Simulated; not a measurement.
**FGeH: density, localisation and related maps**

The calculation's input:

```
crystal:
  periodic: [false, false, false]
  atoms:
    - { symbol: F, position_ang: [0.67, 1.1407, 0.482] }
    - { symbol: Ge, position_ang: [-0.5644, 0.1308, -0.2918] }
    - { symbol: H, position_ang: [-0.1166, -1.3363, -0.2035] }
magnetization:
  spin_polarized: true
basis:
  gaussian: { orbitals: def2-SVP }
hamiltonian:
  xc: pbe
  dispersion: d4
relax:
  f_tol: 0.02
  max_steps: 40
output:
  orbitals: {}
```

Run with:

```sh
dft run input.yaml --threads 1 --pin off --max-ram 2048MiB --backend cpu --events-out ev --progress --plain --runs-dir out
```

The fields are those of the relaxed geometry.

These are results of an electronic-structure code, UKS PBE-D4/def2-SVP, not measurements.

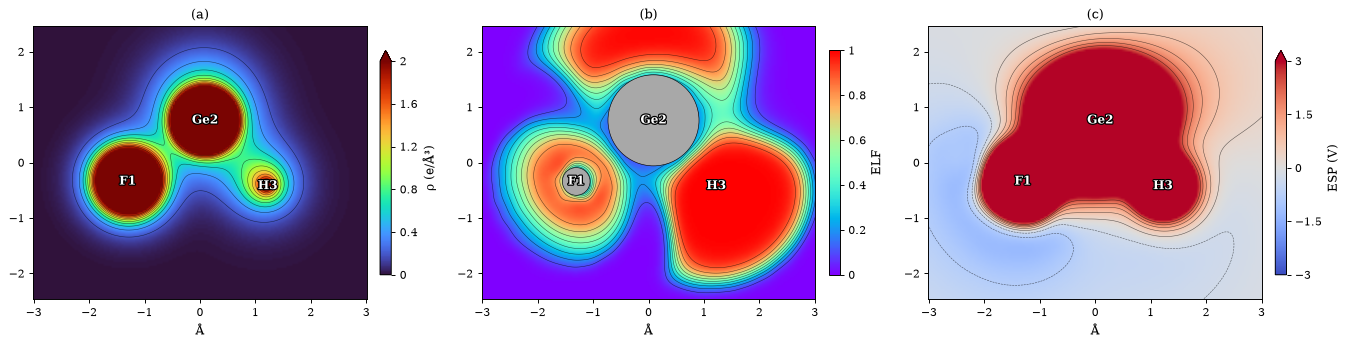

Figure 1. (a) electron density; (b) electron localisation function; (c) molecular electrostatic potential on the molecular plane. Grey discs cover the atomic cores in the ELF map.

What do the fields say about this system?

Answer.
- The plane passes through F, Ge and H nuclei.
- Ge–F (1.78 Å): ρ at the midpoint is about 0.83 e/Å³; the ELF peaks at about 0.80 in the valence shell of F, 0.5 Å from its nucleus, and is about 0.20 at the midpoint.
- Ge–H (1.63 Å): the density is about 0.88 e/Å³ at the midpoint; the ELF climbs to about 1 towards the hydrogen.
- The ELF also peaks beside F1, away from the bonds: lone-pair regions.
- In this plane, outside the dense part of the molecule, the potential is most negative (−1.3 V) near F1.

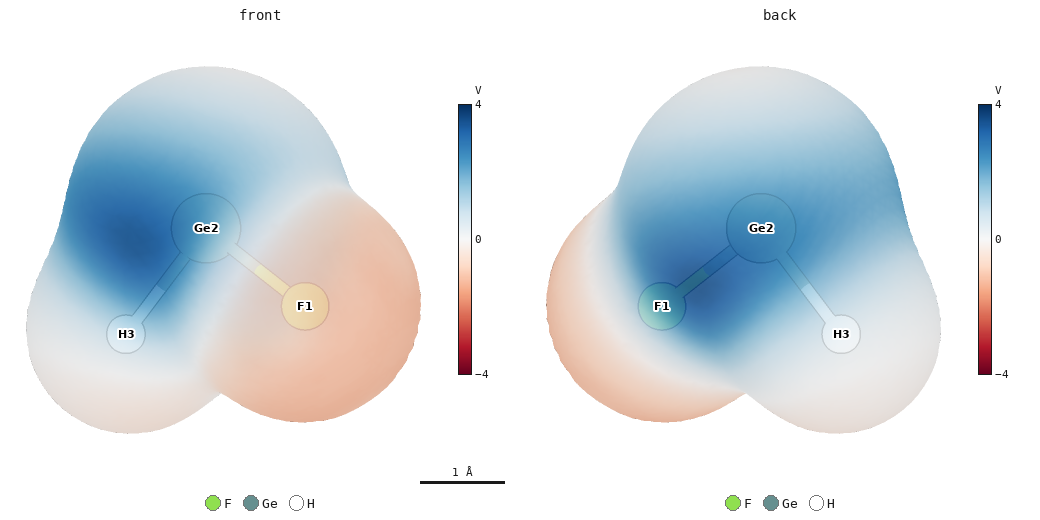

Figure 2. The molecular electrostatic potential painted on the density surface at 0.004 e/bohr³, seen from the front and from behind; red is negative and blue positive.

Which sites attract a positive test charge, and which a negative one?

Answer. A positive charge is drawn to the negative regions and a negative charge to the positive ones. The most negative region (about −1.2 V) lies over F1, the most positive (about +3.4 V) over Ge2.

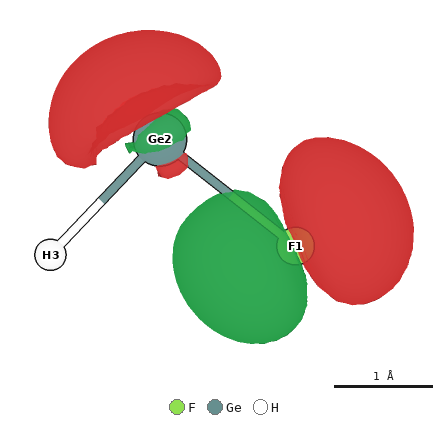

Figure 3. The HOMO−1 at ±0.15 Å⁻³ᐟ² (green and red are the two phases), seen across its widest extent.

What is the character of this orbital?

Answer. By Hirshfeld shares it lies mainly on F1 (about 75 %) and Ge2 (about 25 %); it is symmetric in the molecular plane (an in-plane orbital: σ, lone-pair or in-plane π type). Its energy is −8.89 eV.

The PBE-D4/def2-SVP relaxation behind this (3 atoms in its input) took 7.2 s (wall time) on one thread (processor not recorded). The program was a development build.
